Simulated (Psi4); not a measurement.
# Excited-state calculation, with input and output: CH2AlN

The run: excited-state calculation of CH2AlN, SMILES N#[C][AlH2]. Method and program: TDA (wB97X)/6-31G*, RKS (Psi4 1.11).

The geometry comes from this level: PBE0-D4/def2-TZVP.

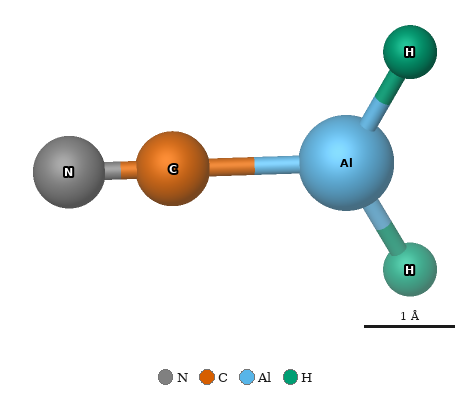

*The structure as given in the input (ball-and-stick view, seen at a tilt). Sticks mark near contacts.*

Input (ch2aln.inp):
```python
memory 1600 MB

molecule mol {
  N      1.382300    -1.346000     1.394200
  C      0.714200    -0.698000     0.711800
  Al    -0.407200     0.390000    -0.434600
  H     -1.629700    -0.322900    -1.120200
  H     -0.009700     1.903200    -0.592600
  units angstrom
  symmetry c1
}

set {
  basis                6-31G*
  puream               true
  scf_type             pk
  dft_radial_points    99
  dft_spherical_points 590
  save_jk              true
}

from psi4.driver.procrouting.response.scf_response import tdscf_excitations
e_tot, wfn = energy('wb97x', return_wfn=True)
states = tdscf_excitations(wfn, states=2, tda=True)
```

Run as:
```bash
psi4 -i ch2aln.inp -o ch2aln.out -n 1
```

The program's output:
```
Psi4 1.11 release

   => Loading Basis Set <=

    Name: 6-31G*
    Role: ORBITAL
    Keyword: BASIS

         ---------------------------------------------------------
                                   SCF
                              RKS Reference
                        1 Threads,   1525 MiB Core
         ---------------------------------------------------------

  ==> Geometry <==

    Molecular point group: c1
    Full point group: C1

    Geometry (in Angstrom), charge = 0, multiplicity = 1:

       Center              X                  Y                   Z               Mass
    ------------   -----------------  -----------------  -----------------  -----------------
         N            1.104342448041    -1.071298190028     1.128522969997    14.003074004430
         C            0.436242448041    -0.423298190028     0.446122969997    12.000000000000
         AL          -0.685157551959     0.664701809972    -0.700277030003    26.981538530000
         H           -1.907657551959    -0.048198190028    -1.385877030003     1.007825032230
         H           -0.287657551959     2.177901809972    -0.858277030003     1.007825032230

  Running in c1 symmetry.

  Rotational constants: A =      4.25710  B =      0.16386  C =      0.15779 [cm^-1]
  Rotational constants: A = 127624.57772  B =   4912.52526  C =   4730.44117 [MHz]
  Nuclear repulsion =   69.014155576228063

  Charge       = 0
  Multiplicity = 1
  Electrons    = 28
  Nalpha       = 14
  Nbeta        = 14

  ==> Algorithm <==

  SCF Algorithm Type is PK.
  DIIS enabled.
  MOM disabled.
  Fractional occupation disabled.
  Guess Type is SAD.
  Energy threshold   = 1.00e-06
  Density threshold  = 1.00e-06
  Integral threshold = 1.00e-12

  ==> Primary Basis <==

  Basis Set: 6-31G*
    Blend: 6-31G*
    Number of shells: 24
    Number of basis functions: 50
    Number of Cartesian functions: 53
    Spherical Harmonics?: true
    Max angular momentum: 2

  ==> DFT Potential <==

   => LibXC <=

    Version 7.1.2

   => Composite Functional: WB97X <=

    wB97X Hyb-GGA Exchange-Correlation Functional

    Deriv               =              1
    GGA                 =           TRUE
    Meta                =          FALSE

    Exchange Hybrid     =           TRUE
    MP2 Hybrid          =          FALSE

   => Exchange-Correlation Functionals <=

    1.0000   wB97X range-separated functional

   => Exact (HF) Exchange <=

    0.8423            HF,LR [omega = 0.3000]
    0.1577               HF

   => LibXC Density Thresholds  <==

    XC_HYB_GGA_XC_WB97X:  1.00E-14

   => Molecular Quadrature <=

    Radial Scheme          =       TREUTLER
    Pruning Scheme         =           NONE
    Nuclear Scheme         =       TREUTLER

    Blocking Scheme        =         OCTREE
    BS radius alpha        =              1
    Pruning alpha          =              1
    Radial Points          =             99
    Spherical Points       =            590
    Total Points           =         280559
    Total Blocks           =           2083
    Max Points             =            256
    Max Functions          =             49
    Weights Tolerance      =       1.00E-15

  ==> Integral Setup <==

  Using in-core PK algorithm.
   Calculation information:
      Number of atoms:                   5
      Number of AO shells:              24
      Number of primitives:             65
      Number of atomic orbitals:        53
      Number of basis functions:        50

      Integral cutoff                 1.00e-12
      Number of threads:                 1

  Performing in-core PK
  Using 2440350 doubles for integral storage.
  We computed 42423 shell quartets total.
  Whereas there are 45150 unique shell quartets.

  Computing range-separated integrals for PK
  We computed 42423 wK shell quartets total.
  Whereas there are 45150 wK unique shell quartets.

  ==> DiskJK: Disk-Based J/K Matrices <==

    J tasked:                  Yes
    K tasked:                  Yes
    wK tasked:                 Yes
    Omega:               3.000E-01
    Memory [MiB]:              803
    Schwarz Cutoff:          1E-12

  Cached 100.0% of DFT collocation blocks in 0.333 [GiB].

  Minimum eigenvalue in the overlap matrix is 3.0420327719E-03.
  Reciprocal condition number of the overlap matrix is 7.9769020375E-04.
    Using symmetric orthogonalization.

  ==> Pre-Iterations <==

  SCF Guess: Superposition of Atomic Densities via on-the-fly atomic UHF (no occupation information).

   -------------------------
    Irrep   Nso     Nmo
   -------------------------
     A         50      50
   -------------------------
    Total      50      50
   -------------------------

  ==> Iterations <==

                        Total Energy        Delta E     RMS |[F,P]|

   @RKS iter SAD:  -335.26878155146068   -3.35269e+02   0.00000e+00
   @RKS iter   1:  -336.35173859840739   -1.08296e+00   6.69280e-03 ADIIS/DIIS
   @RKS iter   2:  -336.35318672782273   -1.44813e-03   7.24462e-03 ADIIS/DIIS
   @RKS iter   3:  -336.40944261833869   -5.62559e-02   1.44702e-03 ADIIS/DIIS
   @RKS iter   4:  -336.41192141109951   -2.47879e-03   2.25791e-04 ADIIS/DIIS
   @RKS iter   5:  -336.41199709884347   -7.56877e-05   3.12237e-05 DIIS
   @RKS iter   6:  -336.41200028851421   -3.18967e-06   5.14123e-06 DIIS
   @RKS iter   7:  -336.41200042607039   -1.37556e-07   7.06678e-07 DIIS
  Energy and wave function converged.

  ==> Post-Iterations <==

   Electrons on quadrature grid:
      Ntotal   =   28.0000001374 ; deviation = 1.374e-07

    Orbital Energies [Eh]
    ---------------------

    Doubly Occupied:

       1A    -56.093978     2A    -14.418142     3A    -10.280179
       4A     -4.285641     5A     -2.840538     6A     -2.832615
       7A     -2.830552     8A     -1.025605     9A     -0.629489
      10A     -0.509079    11A     -0.459982    12A     -0.452220
      13A     -0.450950    14A     -0.425289

    Virtual:

      15A     -0.017876    16A      0.091650    17A      0.108763
      18A      0.117460    19A      0.144410    20A      0.176317
      21A      0.188787    22A      0.268286    23A      0.296094
      24A      0.336199    25A      0.530719    26A      0.574637
      27A      0.587845    28A      0.651720    29A      0.660766
      30A      0.733353    31A      0.739735    32A      0.746132
      33A      0.812260    34A      0.945123    35A      0.945828
      36A      0.956249    37A      1.107393    38A      1.189381
      39A      1.275242    40A      1.631268    41A      1.632509
      42A      1.714358    43A      1.717628    44A      1.723161
      45A      2.081532    46A      2.082424    47A      2.707308
      48A      2.715182    49A      2.745101    50A      3.105103

    Final Occupation by Irrep:
              A
    DOCC [    14 ]
    NA   [    14 ]
    NB   [    14 ]

  @RKS Final Energy:  -336.41200042607039

   => Energetics <=

    Nuclear Repulsion Energy =             69.0141555762280632
    One-Electron Energy =                -600.2195927282118646
    Two-Electron Energy =                 217.8726972962078605
    DFT Exchange-Correlation Energy =     -23.0792605702944478
    Empirical Dispersion Energy =           0.0000000000000000
    VV10 Nonlocal Energy =                  0.0000000000000000
    Total Energy =                       -336.4120004260703354

Computation Completed

Properties will be evaluated at   0.000000,   0.000000,   0.000000 [a0]

Properties computed using the SCF density matrix

 Multipole Moments:

 ------------------------------------------------------------------------------------
     Multipole            Electronic (a.u.)      Nuclear  (a.u.)        Total (a.u.)
 ------------------------------------------------------------------------------------

 L = 1.  Multiply by 2.5417464519 to convert [e a0] to [Debye]
 Dipole X            :          0.6667699           -1.4258200           -0.7590501
 Dipole Y            :         -0.6467397            1.3831863            0.7364467
 Dipole Z            :          0.6821187           -1.4576532           -0.7755345
 Magnitude           :                                                    1.3114742

 ------------------------------------------------------------------------------------

	total time  =          6 seconds =       0.10 minutes

******************************************************************************************
**********                               WARNING                                **********
**********       The names of excited state variables changed between 1.5       **********
**********     and 1.6. For a quick solution, remove the symmetry specifier     **********
**********   from the variable name. For full details, see 'Notes on Psivars'   **********
**********                        in the documentation.                         **********
******************************************************************************************

         ---------------------------------------------------------
                         TDSCF excitation energies
         ---------------------------------------------------------

  ==> Options <==

     Residual threshold  : 1.0000e-04
     Initial guess       : denominators
     Reference           : RHF
     Solver type         : TDA (Davidson)

  ==> Requested Excitations <==

      2 singlet states with A symmetry

  ==> Seeking the lowest 2 singlet states with A symmetry

                         Generalized Davidson Solver

  ==> Options <==

    Max number of iterations        = 60
    Eigenvector tolerance           = 1.0000e-04
    Max number of expansion vectors = 400

  => Iterations <=
                           Max[D[value]]     Max[|R|]   # vectors
  DavidsonSolver iter   1:   2.49748e-01  4.88828e-02      8
  DavidsonSolver iter   2:   9.18156e-03  1.94470e-02     10
  DavidsonSolver iter   3:   7.70497e-04  5.77940e-02     12
  DavidsonSolver iter   4:   4.83225e-03  6.14397e-03     14
  DavidsonSolver iter   5:   5.53582e-05  1.13131e-03     16
  DavidsonSolver iter   6:   1.76386e-06  2.30396e-04     18
  DavidsonSolver iter   7:   3.59739e-08  2.45421e-05     19      Converged

******************************************************************************************
**********                               WARNING                                **********
**********  Length-gauge rotatory strengths are **NOT** gauge-origin invariant  **********
******************************************************************************************

                                    Excitation Energy         Total Energy        Oscillator Strength             Rotatory Strength
     #   Sym: GS->ES (Trans)        au              eV              au          au (length)    au (velocity)    au (length)    au (velocity)
    ---- -------------------- --------------- --------------- --------------- --------------- --------------- --------------- ---------------
     1        A->A (1 A)       0.20279         5.51830        -336.20921       0.0000          0.0000         -0.0000          0.0000
     2        A->A (1 A)       0.23491         6.39213        -336.17709       0.0000          0.0000          0.0000         -0.0000

Contributing excitations
Only contributions with abs(coeff) > 1.00e-01 will be printed:

Excited State    1 (1 A):   0.20279 au   224.68 nm f = 0.0000
  Sums of squares: Xssq =  1.000000e+00
     11a  ->  19a     0.149023 ( 2.221%)
     14a  ->  15a     0.977196 (95.491%)

Excited State    2 (1 A):   0.23491 au   193.96 nm f = 0.0000
  Sums of squares: Xssq =  1.000000e+00
     11a  ->  15a     0.922854 (85.166%)
     11a  ->  19a     0.259874 ( 6.753%)
     13a  ->  16a    -0.106731 ( 1.139%)
     14a  ->  19a     0.248800 ( 6.190%)

******************************************************************************************
**********                               WARNING                                **********
**********       The names of excited state variables changed between 1.5       **********
**********     and 1.6. For a quick solution, remove the symmetry specifier     **********
**********   from the variable name. For full details, see 'Notes on Psivars'   **********
**********                        in the documentation.                         **********
******************************************************************************************

    Psi4 run time: 0:00:16.12
```

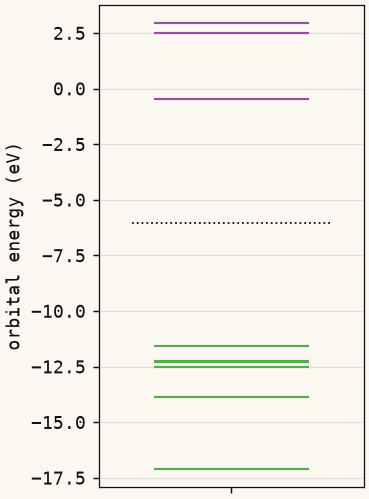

*Orbital energies near the frontier; the dotted line parts filled from empty levels, and levels within 0.02 eV of each other stand side by side.*

Highest filled −11.57 eV, lowest empty −0.49 eV, 11.08 eV apart.

Key numbers:

| quantity | value |
| --- | --- |
| outcome | converged |
| total energy | −336.412000 hartree |
| basis functions | 50 |
| HOMO | −11.57 eV |
| LUMO | −0.49 eV |
| dipole moment | 3.33 D |
| lowest excitation | 5.52 eV |
| hardware | 1 thread of Intel Xeon @ 2.50GHz (Skylake/Cascade Lake), 12 GiB of memory available, shared host |
| wall time | 18 s |
| peak memory | 0.59 GiB |
